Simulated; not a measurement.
Run report: CH7BrGe, molecular dynamics (part 1 of 3)

CH7BrGe, computed with RKS LDA/def2-SVP.

It belongs to a series of runs on one base structure; here: dynamics from the highest image of the converged band. Figures and captions count atoms from 1; the log counts them from 0 in places.

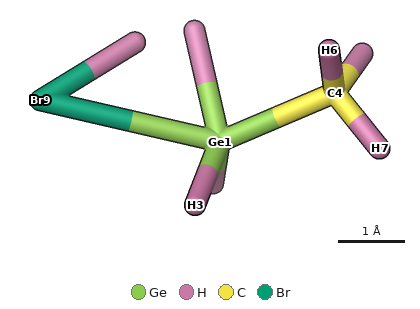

Figure 1. The starting structure (stick view, seen at a tilt; atoms are numbered from 1 in the order of the input). Sticks mark near contacts.

## Input file
```yaml
crystal:
  periodic: [false, false, false]
  atoms:
    - { symbol: Ge, position_ang: [0.130613, -0.153623, -0.279363] }
    - { symbol: H, position_ang: [-0.696504, -0.294723, 1.343763] }
    - { symbol: H, position_ang: [1.538251, 0.059128, -0.885213] }
    - { symbol: C, position_ang: [-0.78886, 1.551461, -0.413039] }
    - { symbol: H, position_ang: [-1.858495, 1.464857, -0.13555] }
    - { symbol: H, position_ang: [-0.298657, 2.295932, 0.247804] }
    - { symbol: H, position_ang: [-0.697209, 1.908323, -1.462305] }
    - { symbol: H, position_ang: [-0.629906, -1.352707, -0.870727] }
    - { symbol: Br, position_ang: [1.686461, -1.587974, 1.558759] }
    - { symbol: H, position_ang: [0.066804, -0.792475, 1.625872] }
basis:
  gaussian: { orbitals: def2-SVP }
hamiltonian:
  xc: lda
md:
  timestep: 0.5
  n_steps: 200
  ensemble: nve
  temperature: 300.0
  initial_velocities: maxwell_boltzmann
  seed: 4276
```

Launch command:
```bash
dft run input.yaml --threads 4 --pin off --max-ram 5120MiB --backend cpu --events-out ev --progress --plain --runs-dir out
```

## Log
```
Engine: dft, aarch64-unknown-linux-gnu
Functional definition: SPW92
  exchange = slater_x
  correlation = pw_c
1260 factors; their error is unknown
mean field evaluation 1: about -127495.5431 eV, gradient 5.9e1 eV
mean field evaluation 2: about -127481.1208 eV, gradient 8.7e1 eV
mean field evaluation 4: about -127503.0834 eV, gradient 4.3e0 eV
mean field evaluation 8: about -127503.1222 eV, gradient 1.6e-1 eV
mean field evaluation 16: about -127503.0265 eV, gradient 1.5e-4 eV
mean field -127503.02650267 eV, -4685.6497993176 hartree, gradient 5.4e-5 eV, S^2 0.000000; 0 other end points of the search recorded, 0 dependent functions left out
the calculation of the forces begins
reference -127503.02653640 eV, -4685.6498005574 hartree; 40, 40 occupied and 73, 73 virtual orbitals, 1260 factors
md step     0: t =     0.00 fs  T =   300.0 K  F+E_penalty+E_count = -127503.02650267 eV  E_kin = 0.310224 eV  conserved = -127502.71627867 eV  (27 SCF iters)
these checks for a lower state are left out or cut short: starts, cluster_reference, orbital_swaps, neighbouring_geometries, increment
1260 factors; their error is unknown
mean field -127503.01805333 eV, -4685.6494888103 hartree, gradient 1.6e-5 eV, S^2 0.000000; 0 other end points of the search recorded, 0 dependent functions left out
the calculation of the forces begins
reference -127503.01808706 eV, -4685.6494900498 hartree; 40, 40 occupied and 73, 73 virtual orbitals, 1260 factors
md step     1: t =     0.50 fs  T =   291.8 K  F+E_penalty+E_count = -127503.01805333 eV  E_kin = 0.301778 eV  conserved = -127502.71627542 eV  (30 SCF iters)
[... from here on the SCF iterations and repeated set-up lines of each step are left out, up to the last step ...]
md step     2: t =     1.00 fs  T =   268.3 K  F+E_penalty+E_count = -127502.99354269 eV  E_kin = 0.277472 eV  conserved = -127502.71607087 eV  (30 SCF iters)
md step     3: t =     1.50 fs  T =   233.0 K  F+E_penalty+E_count = -127502.95662068 eV  E_kin = 0.240960 eV  conserved = -127502.71566095 eV  (30 SCF iters)
md step     4: t =     2.00 fs  T =   192.4 K  F+E_penalty+E_count = -127502.91407038 eV  E_kin = 0.198959 eV  conserved = -127502.71511100 eV  (30 SCF iters)
md step     5: t =     2.50 fs  T =   154.8 K  F+E_penalty+E_count = -127502.87468017 eV  E_kin = 0.160104 eV  conserved = -127502.71457658 eV  (30 SCF iters)
md step     6: t =     3.00 fs  T =   128.2 K  F+E_penalty+E_count = -127502.84683909 eV  E_kin = 0.132591 eV  conserved = -127502.71424845 eV  (30 SCF iters)
md step     7: t =     3.50 fs  T =   117.4 K  F+E_penalty+E_count = -127502.83566540 eV  E_kin = 0.121422 eV  conserved = -127502.71424333 eV  (28 SCF iters)
md step     8: t =     4.00 fs  T =   122.6 K  F+E_penalty+E_count = -127502.84129553 eV  E_kin = 0.126778 eV  conserved = -127502.71451776 eV  (30 SCF iters)
md step     9: t =     4.50 fs  T =   139.8 K  F+E_penalty+E_count = -127502.85948738 eV  E_kin = 0.144581 eV  conserved = -127502.71490597 eV  (28 SCF iters)
md step    10: t =     5.00 fs  T =   163.2 K  F+E_penalty+E_count = -127502.88400921 eV  E_kin = 0.168768 eV  conserved = -127502.71524113 eV  (29 SCF iters)
md step    11: t =     5.50 fs  T =   187.4 K  F+E_penalty+E_count = -127502.90917299 eV  E_kin = 0.193740 eV  conserved = -127502.71543327 eV  (28 SCF iters)
md step    12: t =     6.00 fs  T =   208.7 K  F+E_penalty+E_count = -127502.93131516 eV  E_kin = 0.215840 eV  conserved = -127502.71547542 eV  (29 SCF iters)
md step    13: t =     6.50 fs  T =   226.0 K  F+E_penalty+E_count = -127502.94906407 eV  E_kin = 0.233657 eV  conserved = -127502.71540753 eV  (28 SCF iters)
md step    14: t =     7.00 fs  T =   239.4 K  F+E_penalty+E_count = -127502.96284243 eV  E_kin = 0.247557 eV  conserved = -127502.71528581 eV  (28 SCF iters)
md step    15: t =     7.50 fs  T =   250.4 K  F+E_penalty+E_count = -127502.97405585 eV  E_kin = 0.258887 eV  conserved = -127502.71516895 eV  (28 SCF iters)
md step    16: t =     8.00 fs  T =   260.3 K  F+E_penalty+E_count = -127502.98422828 eV  E_kin = 0.269125 eV  conserved = -127502.71510291 eV  (28 SCF iters)
md step    17: t =     8.50 fs  T =   270.0 K  F+E_penalty+E_count = -127502.99427906 eV  E_kin = 0.279164 eV  conserved = -127502.71511515 eV  (27 SCF iters)
md step    18: t =     9.00 fs  T =   279.4 K  F+E_penalty+E_count = -127503.00409428 eV  E_kin = 0.288890 eV  conserved = -127502.71520390 eV  (27 SCF iters)
md step    19: t =     9.50 fs  T =   287.4 K  F+E_penalty+E_count = -127503.01253390 eV  E_kin = 0.297193 eV  conserved = -127502.71534042 eV  (27 SCF iters)
md step    20: t =    10.00 fs  T =   292.4 K  F+E_penalty+E_count = -127503.01786234 eV  E_kin = 0.302385 eV  conserved = -127502.71547726 eV  (28 SCF iters)
md step    21: t =    10.50 fs  T =   292.9 K  F+E_penalty+E_count = -127503.01844783 eV  E_kin = 0.302881 eV  conserved = -127502.71556713 eV  (28 SCF iters)
md step    22: t =    11.00 fs  T =   288.1 K  F+E_penalty+E_count = -127503.01347200 eV  E_kin = 0.297898 eV  conserved = -127502.71557441 eV  (27 SCF iters)
md step    23: t =    11.50 fs  T =   278.5 K  F+E_penalty+E_count = -127503.00344351 eV  E_kin = 0.287959 eV  conserved = -127502.71548407 eV  (28 SCF iters)
md step    24: t =    12.00 fs  T =   266.0 K  F+E_penalty+E_count = -127502.99039319 eV  E_kin = 0.275090 eV  conserved = -127502.71530305 eV  (28 SCF iters)
md step    25: t =    12.50 fs  T =   254.0 K  F+E_penalty+E_count = -127502.97770980 eV  E_kin = 0.262647 eV  conserved = -127502.71506299 eV  (27 SCF iters)
md step    26: t =    13.00 fs  T =   246.4 K  F+E_penalty+E_count = -127502.96958726 eV  E_kin = 0.254764 eV  conserved = -127502.71482316 eV  (27 SCF iters)
md step    27: t =    13.50 fs  T =   247.0 K  F+E_penalty+E_count = -127502.97007692 eV  E_kin = 0.255415 eV  conserved = -127502.71466161 eV  (27 SCF iters)
md step    28: t =    14.00 fs  T =   258.4 K  F+E_penalty+E_count = -127502.98187923 eV  E_kin = 0.267228 eV  conserved = -127502.71465142 eV  (27 SCF iters)
md step    29: t =    14.50 fs  T =   280.8 K  F+E_penalty+E_count = -127503.00524442 eV  E_kin = 0.290416 eV  conserved = -127502.71482849 eV  (27 SCF iters)
md step    30: t =    15.00 fs  T =   311.7 K  F+E_penalty+E_count = -127503.03749389 eV  E_kin = 0.322336 eV  conserved = -127502.71515789 eV  (27 SCF iters)
md step    31: t =    15.50 fs  T =   346.2 K  F+E_penalty+E_count = -127503.07356577 eV  E_kin = 0.358022 eV  conserved = -127502.71554413 eV  (27 SCF iters)
md step    32: t =    16.00 fs  T =   378.7 K  F+E_penalty+E_count = -127503.10747926 eV  E_kin = 0.391611 eV  conserved = -127502.71586813 eV  (27 SCF iters)
md step    33: t =    16.50 fs  T =   404.3 K  F+E_penalty+E_count = -127503.13415021 eV  E_kin = 0.418113 eV  conserved = -127502.71603697 eV  (27 SCF iters)
md step    34: t =    17.00 fs  T =   420.5 K  F+E_penalty+E_count = -127503.15082126 eV  E_kin = 0.434804 eV  conserved = -127502.71601701 eV  (27 SCF iters)
md step    35: t =    17.50 fs  T =   427.2 K  F+E_penalty+E_count = -127503.15761325 eV  E_kin = 0.441776 eV  conserved = -127502.71583723 eV  (27 SCF iters)
md step    36: t =    18.00 fs  T =   427.0 K  F+E_penalty+E_count = -127503.15712802 eV  E_kin = 0.441559 eV  conserved = -127502.71556866 eV  (27 SCF iters)
md step    37: t =    18.50 fs  T =   423.6 K  F+E_penalty+E_count = -127503.15337908 eV  E_kin = 0.438081 eV  conserved = -127502.71529771 eV  (27 SCF iters)
md step    38: t =    19.00 fs  T =   421.0 K  F+E_penalty+E_count = -127503.15047325 eV  E_kin = 0.435376 eV  conserved = -127502.71509735 eV  (26 SCF iters)
md step    39: t =    19.50 fs  T =   422.1 K  F+E_penalty+E_count = -127503.15147689 eV  E_kin = 0.436469 eV  conserved = -127502.71500827 eV  (27 SCF iters)
md step    40: t =    20.00 fs  T =   428.2 K  F+E_penalty+E_count = -127503.15777518 eV  E_kin = 0.442748 eV  conserved = -127502.71502728 eV  (27 SCF iters)
md step    41: t =    20.50 fs  T =   439.0 K  F+E_penalty+E_count = -127503.16906282 eV  E_kin = 0.453942 eV  conserved = -127502.71512105 eV  (28 SCF iters)
md step    42: t =    21.00 fs  T =   453.2 K  F+E_penalty+E_count = -127503.18384162 eV  E_kin = 0.468601 eV  conserved = -127502.71524068 eV  (27 SCF iters)
md step    43: t =    21.50 fs  T =   468.8 K  F+E_penalty+E_count = -127503.20016229 eV  E_kin = 0.484819 eV  conserved = -127502.71534335 eV  (27 SCF iters)
md step    44: t =    22.00 fs  T =   484.4 K  F+E_penalty+E_count = -127503.21628723 eV  E_kin = 0.500881 eV  conserved = -127502.71540668 eV  (27 SCF iters)
md step    45: t =    22.50 fs  T =   498.6 K  F+E_penalty+E_count = -127503.23105662 eV  E_kin = 0.515627 eV  conserved = -127502.71543008 eV  (27 SCF iters)
md step    46: t =    23.00 fs  T =   511.1 K  F+E_penalty+E_count = -127503.24391719 eV  E_kin = 0.528483 eV  conserved = -127502.71543395 eV  (27 SCF iters)
md step    47: t =    23.50 fs  T =   521.5 K  F+E_penalty+E_count = -127503.25468233 eV  E_kin = 0.539244 eV  conserved = -127502.71543796 eV  (27 SCF iters)
md step    48: t =    24.00 fs  T =   529.7 K  F+E_penalty+E_count = -127503.26321898 eV  E_kin = 0.547759 eV  conserved = -127502.71546018 eV  (27 SCF iters)
md step    49: t =    24.50 fs  T =   535.4 K  F+E_penalty+E_count = -127503.26918620 eV  E_kin = 0.553680 eV  conserved = -127502.71550610 eV  (27 SCF iters)
md step    50: t =    25.00 fs  T =   538.1 K  F+E_penalty+E_count = -127503.27195979 eV  E_kin = 0.556394 eV  conserved = -127502.71556584 eV  (27 SCF iters)
md step    51: t =    25.50 fs  T =   536.9 K  F+E_penalty+E_count = -127503.27079742 eV  E_kin = 0.555185 eV  conserved = -127502.71561228 eV  (27 SCF iters)
md step    52: t =    26.00 fs  T =   531.5 K  F+E_penalty+E_count = -127503.26524976 eV  E_kin = 0.549642 eV  conserved = -127502.71560731 eV  (27 SCF iters)
md step    53: t =    26.50 fs  T =   522.4 K  F+E_penalty+E_count = -127503.25572893 eV  E_kin = 0.540216 eV  conserved = -127502.71551274 eV  (27 SCF iters)
md step    54: t =    27.00 fs  T =   511.3 K  F+E_penalty+E_count = -127503.24404918 eV  E_kin = 0.528737 eV  conserved = -127502.71531187 eV  (27 SCF iters)
md step    55: t =    27.50 fs  T =   501.5 K  F+E_penalty+E_count = -127503.23363976 eV  E_kin = 0.518613 eV  conserved = -127502.71502723 eV  (27 SCF iters)
md step    56: t =    28.00 fs  T =   497.5 K  F+E_penalty+E_count = -127503.22914244 eV  E_kin = 0.514411 eV  conserved = -127502.71473187 eV  (27 SCF iters)
md step    57: t =    28.50 fs  T =   503.6 K  F+E_penalty+E_count = -127503.23526873 eV  E_kin = 0.520737 eV  conserved = -127502.71453146 eV  (27 SCF iters)
md step    58: t =    29.00 fs  T =   522.8 K  F+E_penalty+E_count = -127503.25517879 eV  E_kin = 0.540654 eV  conserved = -127502.71452525 eV  (26 SCF iters)
md step    59: t =    29.50 fs  T =   555.3 K  F+E_penalty+E_count = -127503.28899701 eV  E_kin = 0.574240 eV  conserved = -127502.71475654 eV  (27 SCF iters)
md step    60: t =    30.00 fs  T =   597.6 K  F+E_penalty+E_count = -127503.33317707 eV  E_kin = 0.617991 eV  conserved = -127502.71518651 eV  (27 SCF iters)
md step    61: t =    30.50 fs  T =   643.5 K  F+E_penalty+E_count = -127503.38109268 eV  E_kin = 0.665385 eV  conserved = -127502.71570786 eV  (27 SCF iters)
md step    62: t =    31.00 fs  T =   685.1 K  F+E_penalty+E_count = -127503.42467945 eV  E_kin = 0.708495 eV  conserved = -127502.71618485 eV  (27 SCF iters)
md step    63: t =    31.50 fs  T =   715.7 K  F+E_penalty+E_count = -127503.45654458 eV  E_kin = 0.740052 eV  conserved = -127502.71649246 eV  (27 SCF iters)
md step    64: t =    32.00 fs  T =   730.5 K  F+E_penalty+E_count = -127503.47190193 eV  E_kin = 0.755351 eV  conserved = -127502.71655134 eV  (27 SCF iters)
md step    65: t =    32.50 fs  T =   728.7 K  F+E_penalty+E_count = -127503.46982833 eV  E_kin = 0.753487 eV  conserved = -127502.71634134 eV  (27 SCF iters)
md step    66: t =    33.00 fs  T =   713.4 K  F+E_penalty+E_count = -127503.45357959 eV  E_kin = 0.737672 eV  conserved = -127502.71590757 eV  (27 SCF iters)
md step    67: t =    33.50 fs  T =   691.0 K  F+E_penalty+E_count = -127503.42988697 eV  E_kin = 0.714534 eV  conserved = -127502.71535300 eV  (27 SCF iters)
md step    68: t =    34.00 fs  T =   669.7 K  F+E_penalty+E_count = -127503.40736285 eV  E_kin = 0.692549 eV  conserved = -127502.71481360 eV  (27 SCF iters)
md step    69: t =    34.50 fs  T =   657.6 K  F+E_penalty+E_count = -127503.39439158 eV  E_kin = 0.679969 eV  conserved = -127502.71442221 eV  (27 SCF iters)
md step    70: t =    35.00 fs  T =   660.3 K  F+E_penalty+E_count = -127503.39708071 eV  E_kin = 0.682814 eV  conserved = -127502.71426654 eV  (27 SCF iters)
md step    71: t =    35.50 fs  T =   680.3 K  F+E_penalty+E_count = -127503.41789612 eV  E_kin = 0.703532 eV  conserved = -127502.71436363 eV  (27 SCF iters)
md step    72: t =    36.00 fs  T =   716.3 K  F+E_penalty+E_count = -127503.45536177 eV  E_kin = 0.740698 eV  conserved = -127502.71466393 eV  (27 SCF iters)
md step    73: t =    36.50 fs  T =   763.7 K  F+E_penalty+E_count = -127503.50477233 eV  E_kin = 0.789692 eV  conserved = -127502.71508050 eV  (27 SCF iters)
md step    74: t =    37.00 fs  T =   816.2 K  F+E_penalty+E_count = -127503.55949827 eV  E_kin = 0.843972 eV  conserved = -127502.71552631 eV  (27 SCF iters)
md step    75: t =    37.50 fs  T =   866.9 K  F+E_penalty+E_count = -127503.61235915 eV  E_kin = 0.896428 eV  conserved = -127502.71593134 eV  (27 SCF iters)
md step    76: t =    38.00 fs  T =   909.5 K  F+E_penalty+E_count = -127503.65674793 eV  E_kin = 0.940498 eV  conserved = -127502.71624994 eV  (27 SCF iters)
md step    77: t =    38.50 fs  T =   939.0 K  F+E_penalty+E_count = -127503.68742941 eV  E_kin = 0.970980 eV  conserved = -127502.71644905 eV  (27 SCF iters)
md step    78: t =    39.00 fs  T =   952.2 K  F+E_penalty+E_count = -127503.70113357 eV  E_kin = 0.984635 eV  conserved = -127502.71649881 eV  (26 SCF iters)
md step    79: t =    39.50 fs  T =   948.4 K  F+E_penalty+E_count = -127503.69704950 eV  E_kin = 0.980672 eV  conserved = -127502.71637753 eV  (27 SCF iters)
md step    80: t =    40.00 fs  T =   929.4 K  F+E_penalty+E_count = -127503.67716632 eV  E_kin = 0.961086 eV  conserved = -127502.71608074 eV  (27 SCF iters)
md step    81: t =    40.50 fs  T =   900.0 K  F+E_penalty+E_count = -127503.64627032 eV  E_kin = 0.930625 eV  conserved = -127502.71564498 eV  (27 SCF iters)
md step    82: t =    41.00 fs  T =   866.6 K  F+E_penalty+E_count = -127503.61131896 eV  E_kin = 0.896166 eV  conserved = -127502.71515261 eV  (27 SCF iters)
md step    83: t =    41.50 fs  T =   836.9 K  F+E_penalty+E_count = -127503.58010759 eV  E_kin = 0.865389 eV  conserved = -127502.71471828 eV  (27 SCF iters)
md step    84: t =    42.00 fs  T =   817.2 K  F+E_penalty+E_count = -127503.55948076 eV  E_kin = 0.845033 eV  conserved = -127502.71444821 eV  (27 SCF iters)
md step    85: t =    42.50 fs  T =   811.6 K  F+E_penalty+E_count = -127503.55370281 eV  E_kin = 0.839308 eV  conserved = -127502.71439437 eV  (27 SCF iters)
md step    86: t =    43.00 fs  T =   821.1 K  F+E_penalty+E_count = -127503.56365198 eV  E_kin = 0.849117 eV  conserved = -127502.71453535 eV  (27 SCF iters)
md step    87: t =    43.50 fs  T =   843.6 K  F+E_penalty+E_count = -127503.58712477 eV  E_kin = 0.872329 eV  conserved = -127502.71479555 eV  (28 SCF iters)
md step    88: t =    44.00 fs  T =   875.1 K  F+E_penalty+E_count = -127503.61997687 eV  E_kin = 0.904890 eV  conserved = -127502.71508654 eV  (27 SCF iters)
md step    89: t =    44.50 fs  T =   911.1 K  F+E_penalty+E_count = -127503.65748808 eV  E_kin = 0.942145 eV  conserved = -127502.71534309 eV  (27 SCF iters)
md step    90: t =    45.00 fs  T =   947.6 K  F+E_penalty+E_count = -127503.69540891 eV  E_kin = 0.979873 eV  conserved = -127502.71553614 eV  (27 SCF iters)
md step    91: t =    45.50 fs  T =   981.4 K  F+E_penalty+E_count = -127503.73047195 eV  E_kin = 1.014807 eV  conserved = -127502.71566461 eV  (27 SCF iters)
md step    92: t =    46.00 fs  T =  1010.3 K  F+E_penalty+E_count = -127503.76045385 eV  E_kin = 1.044709 eV  conserved = -127502.71574503 eV  (27 SCF iters)
md step    93: t =    46.50 fs  T =  1033.0 K  F+E_penalty+E_count = -127503.78397832 eV  E_kin = 1.068185 eV  conserved = -127502.71579370 eV  (27 SCF iters)
md step    94: t =    47.00 fs  T =  1048.7 K  F+E_penalty+E_count = -127503.80027186 eV  E_kin = 1.084451 eV  conserved = -127502.71582095 eV  (27 SCF iters)
md step    95: t =    47.50 fs  T =  1057.1 K  F+E_penalty+E_count = -127503.80900216 eV  E_kin = 1.093174 eV  conserved = -127502.71582804 eV  (27 SCF iters)
md step    96: t =    48.00 fs  T =  1058.4 K  F+E_penalty+E_count = -127503.81027219 eV  E_kin = 1.094472 eV  conserved = -127502.71580008 eV  (27 SCF iters)
md step    97: t =    48.50 fs  T =  1053.2 K  F+E_penalty+E_count = -127503.80480653 eV  E_kin = 1.089091 eV  conserved = -127502.71571561 eV  (27 SCF iters)
md step    98: t =    49.00 fs  T =  1043.1 K  F+E_penalty+E_count = -127503.79424059 eV  E_kin = 1.078684 eV  conserved = -127502.71555655 eV  (26 SCF iters)
md step    99: t =    49.50 fs  T =  1030.9 K  F+E_penalty+E_count = -127503.78133510 eV  E_kin = 1.066007 eV  conserved = -127502.71532786 eV  (27 SCF iters)
md step   100: t =    50.00 fs  T =  1020.0 K  F+E_penalty+E_count = -127503.76984380 eV  E_kin = 1.054770 eV  conserved = -127502.71507342 eV  (27 SCF iters)
md step   101: t =    50.50 fs  T =  1014.4 K  F+E_penalty+E_count = -127503.76382108 eV  E_kin = 1.048950 eV  conserved = -127502.71487144 eV  (27 SCF iters)
md step   102: t =    51.00 fs  T =  1017.0 K  F+E_penalty+E_count = -127503.76642926 eV  E_kin = 1.051620 eV  conserved = -127502.71480908 eV  (27 SCF iters)
md step   103: t =    51.50 fs  T =  1028.7 K  F+E_penalty+E_count = -127503.77866662 eV  E_kin = 1.063731 eV  conserved = -127502.71493593 eV  (27 SCF iters)
md step   104: t =    52.00 fs  T =  1047.8 K  F+E_penalty+E_count = -127503.79868893 eV  E_kin = 1.083469 eV  conserved = -127502.71522039 eV  (27 SCF iters)
md step   105: t =    52.50 fs  T =  1070.2 K  F+E_penalty+E_count = -127503.82227463 eV  E_kin = 1.106713 eV  conserved = -127502.71556120 eV  (27 SCF iters)
md step   106: t =    53.00 fs  T =  1091.3 K  F+E_penalty+E_count = -127503.84436242 eV  E_kin = 1.128536 eV  conserved = -127502.71582639 eV  (27 SCF iters)
md step   107: t =    53.50 fs  T =  1107.3 K  F+E_penalty+E_count = -127503.86099658 eV  E_kin = 1.145074 eV  conserved = -127502.71592254 eV  (27 SCF iters)
```

Run time: a run of the LDA/def2-SVP dynamics calculation behind this (10 atoms in its input) needed 2.3 min of wall time on 4 threads of Arm Neoverse V1, with a peak memory of 0.18 GiB. The host was shared, and the program was a development build.
